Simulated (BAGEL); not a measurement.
**singlet [AsH2]+: levels of theory compared**

Wanted: a comparison of 6 runs (HF/3-21G, B3LYP/6-31G*, B3LYP/cc-pVTZ, PBE0/cc-pVTZ, NEVPT2(6,6)/6-31G*, RI-MP2/cc-pVTZ) of singlet [AsH2]+. 

Program for the calculation: BAGEL 1.2.2.

7 further runs of the same task are left out: 7 set aside as unsound or not needed.

**1. Starting point**

The species is [AsH2]+ (3 atoms), meant as a singlet with charge +1. As SMILES of the parent species, `[AsH2]`. The coordinates come from a PBE0-D4/def2-TZVP relaxation. That shape belongs to the parent species and isn't relaxed for this state.

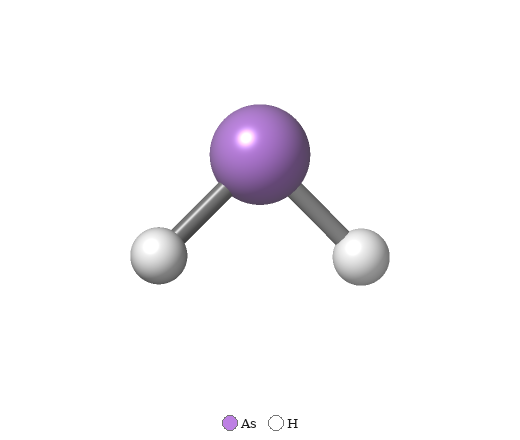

Viewed from a chosen angle; arsenic purple, hydrogen white.

**2. The energy at HF/3-21G (density fitting with cc-pvqz-jkfit) (run 1)**

job.json reads:

```json
{ "bagel": [

{
  "title": "molecule",
  "basis": "3-21g",
  "df_basis": "cc-pvqz-jkfit",
  "angstrom": "true",
  "geometry": [
    { "atom": "As", "xyz": [   -0.573310,    0.327430,   -0.274790 ] },
    { "atom": "H", "xyz": [    0.680410,    0.795730,    0.459110 ] },
    { "atom": "H", "xyz": [   -0.107090,   -1.123160,   -0.184320 ] }
  ]
},
{
  "title": "hf",
  "charge": 1
},
{
  "title": "print",
  "file": "orbitals.molden",
  "orbitals": "true"
}

]}
```

Started as:

```sh
$ BAGEL_NUM_THREADS=1 BAGEL job.json > job.out
```

Output:

```text
* using 1 threads per process

  ===============================================================
  ===============================================================

  *** Geometry ***

  { "atom" : "As", "xyz" : [     -1.083399,      0.618753,     -0.519278 ] },
  { "atom" : "H", "xyz" : [      1.285789,      1.503712,      0.867592 ] },
  { "atom" : "H", "xyz" : [     -0.202371,     -2.122465,     -0.348314 ] },

  Number of auxiliary basis functions:      320

  Since a DF basis is specified, we compute 2- and 3-index integrals:
    o Being stored without compression. Storage requirement is 0.002 GB

  Number of basis functions:       26
  Number of electrons      :       35

    * METHOD: MOLECULE                             0.07

  *** RHF ***

  === Nuclear Repulsion ===
    23.1255172397

      * DIIS with orbital gradients will be used.

  === RHF iteration (3-21g) ===
      0      -2224.18852862          0.01203245           0.01
      1      -2224.22063825          0.00223659           0.01
      2      -2224.22119920          0.00036585           0.01
      3      -2224.22123381          0.00007841           0.01
      4      -2224.22123591          0.00001161           0.01
      5      -2224.22123594          0.00000071           0.01
      6      -2224.22123594          0.00000007           0.01
      7      -2224.22123594          0.00000001           0.01
    * SCF iteration converged.

    * Permanent dipole moment:
           (   -0.358592,     0.204795,    -0.171874) a.u.

    * METHOD: HF                                   0.14

    * METHOD: PRINT                                0.00

  ===============================================================
```

Run time: 0.71 s. Hardware: 1 thread of AMD EPYC 7R43 (Zen 3), shared host; peak memory 0.14 GiB.

**3. The energy at B3LYP/6-31G(d) (density fitting with cc-pvqz-jkfit, spherical functions) (run 2)**

job.json reads:

```json
{ "bagel": [

{
  "title": "molecule",
  "basis": "6-31gs.json",
  "df_basis": "cc-pvqz-jkfit",
  "angstrom": true,
  "geometry": [
    { "atom": "As", "xyz": [   -0.573310,    0.327430,   -0.274790 ] },
    { "atom": "H", "xyz": [    0.680410,    0.795730,    0.459110 ] },
    { "atom": "H", "xyz": [   -0.107090,   -1.123160,   -0.184320 ] }
  ]
},
{ "title": "ks", "xc_func": "b3lyp", "charge": 1 },
{ "title": "print", "file": "orbitals.molden", "orbitals": true }

]}
```

The basis set 6-31G* is read from a file made from the Basis Set Exchange's data (not shown).

Started as:

```sh
$ BAGEL_NUM_THREADS=1 BAGEL job.json > job.out
```

Output:

```text
* using 1 threads per process

  ===============================================================
  ===============================================================

  *** Geometry ***

  { "atom" : "As", "xyz" : [     -1.083399,      0.618753,     -0.519278 ] },
  { "atom" : "H", "xyz" : [      1.285789,      1.503712,      0.867592 ] },
  { "atom" : "H", "xyz" : [     -0.202371,     -2.122465,     -0.348314 ] },

  Number of auxiliary basis functions:      320

  Since a DF basis is specified, we compute 2- and 3-index integrals:
    o Being stored without compression. Storage requirement is 0.003 GB

  Number of basis functions:       36
  Number of electrons      :       35

    * METHOD: MOLECULE                             0.10

  *** Kohn-Sham DFT ***

    * Removing 2928 points whose weight is below 1.00e-10
    * Grid points: 41790

  === Nuclear Repulsion ===
    23.1255172397

       - DIIS with orbital gradients will be used.

  === KS iteration (b3lyp / 6-31gs.json) ===
      0      -2196.61400263          0.29189555           0.11
      1      -2138.02081696          0.62221238           0.09
      2      -2203.89314078          0.31721171           0.09
      3      -2236.21922161          0.04641576           0.09
      4      -2236.39536810          0.01394363           0.09
      5      -2236.43563184          0.00541462           0.09
      6      -2236.44050921          0.00045768           0.08
      7      -2236.44053716          0.00004652           0.10
      8      -2236.44053743          0.00000249           0.08
      9      -2236.44053743          0.00000036           0.09
     10      -2236.44053743          0.00000014           0.09
     11      -2236.44053743          0.00000002           0.08
     12      -2236.44053743          0.00000000           0.08
    * SCF iteration converged.

    * Permanent dipole moment:
           (   -0.309481,     0.176734,    -0.148307) a.u.

    * METHOD: KS                                   1.30

    * METHOD: PRINT                                0.01

  ===============================================================
```

It took 1.9 s on 1 thread of AMD EPYC 7R43 (Zen 3), shared host; peak memory 0.14 GiB.

Runs 3 to 5 aren't shown in full; the table further down has their settings and results.

**4. A single-point energy at RI-MP2/cc-pVTZ (density fitting with cc-pvqz-jkfit) (run 6)**

input.json reads:

```json
{ "bagel": [

{
  "title": "molecule",
  "basis": "cc-pvtz.json",
  "df_basis": "cc-pvqz-jkfit",
  "angstrom": "true",
  "geometry": [
    { "atom": "As", "xyz": [   -0.573310,    0.327430,   -0.274790 ] },
    { "atom": "H", "xyz": [    0.680410,    0.795730,    0.459110 ] },
    { "atom": "H", "xyz": [   -0.107090,   -1.123160,   -0.184320 ] }
  ]
},
{ "title": "hf", "charge": 1 },
{ "title": "mp2", "charge": 1, "ncore": 9 }

]}
```

The basis set cc-pVTZ is read from a file made from the Basis Set Exchange's data (not shown).

Started as:

```sh
$ BAGEL_NUM_THREADS=1 BAGEL input.json > input.out
```

Output:

```text
* using 1 threads per process

  ===============================================================
  ===============================================================

  *** Geometry ***

  { "atom" : "As", "xyz" : [     -1.083399,      0.618753,     -0.519278 ] },
  { "atom" : "H", "xyz" : [      1.285789,      1.503712,      0.867592 ] },
  { "atom" : "H", "xyz" : [     -0.202371,     -2.122465,     -0.348314 ] },

  Number of auxiliary basis functions:      320

[... 21 lines left out ...]
    * SCF iteration converged.
[... 1 line left out ...]
    * Permanent dipole moment:
[... 2 lines left out ...]
    * METHOD: HF                                   0.44

  *** RHF ***

  === Nuclear Repulsion ===
    23.1255172397

      * DIIS with orbital gradients will be used.

  === RHF iteration (cc-pvtz.json) ===
      0      -2235.05625121          0.00000000           0.03
    * SCF iteration converged.

    * Permanent dipole moment:
           (   -0.303981,     0.173607,    -0.145699) a.u.

  === DF-MP2 calculation ===

    * freezing 9 orbitals
    * 3-index integral transformation done
    * assembly done

      MP2 correlation energy:   -0.1805266654      0.01

      MP2 total energy:       -2235.2367778771

    * METHOD: MP2                                  0.08

  ===============================================================
```

Wall time 1.2 s (1 thread of AMD EPYC 7R43 (Zen 3), shared host); peak memory 0.14 GiB.

**5. The series**

```tsv
run	level	iteration cap	active rule	energy (Eh)	HOMO energy (eV)	LUMO energy (eV)	HOMO–LUMO gap (eV)	wall time
1	HF/3-21G (density fitting with cc-pvqz-jkfit)	–	–	-2224.221236	-18.78	-8.38	10.40	0.71 s
2	B3LYP/6-31G* (density fitting with cc-pvqz-jkfit, spherical functions)	–	–	-2236.440537	-16.17	-12.45	3.72	1.9 s
3	B3LYP/cc-pVTZ (density fitting with cc-pvqz-jkfit)	–	–	-2236.776869	-16.14	-12.43	3.71	2.5 s
4	PBE0/cc-pVTZ (density fitting with cc-pvqz-jkfit)	–	–	-2236.453475	-16.31	-12.09	4.22	2.5 s
5	NEVPT2(6,6)/6-31G* (density fitting with cc-pvqz-jkfit, spherical functions)	200	valence	-2234.954864	–	–	–	1.9 s
6	RI-MP2/cc-pVTZ (density fitting with cc-pvqz-jkfit)	–	–	-2235.236778	–	–	–	1.2 s
```

**6. Summary of results**

| quantity | value |
| --- | --- |
| run 6: total energy | -2235.23678 Eh |
| run 6: correlation energy (9 core orbitals frozen) | -180.5 mEh |

What this shows: Over runs 1, 2, 3, 4 the HOMO–LUMO gap runs from 3.71 eV (B3LYP/cc-pVTZ) to 10.40 eV (HF/3-21G). The two ends differ in method and basis. Totals of different functionals can't be ranked against each other. All runs together took 11 s, the longest 2.5 s.
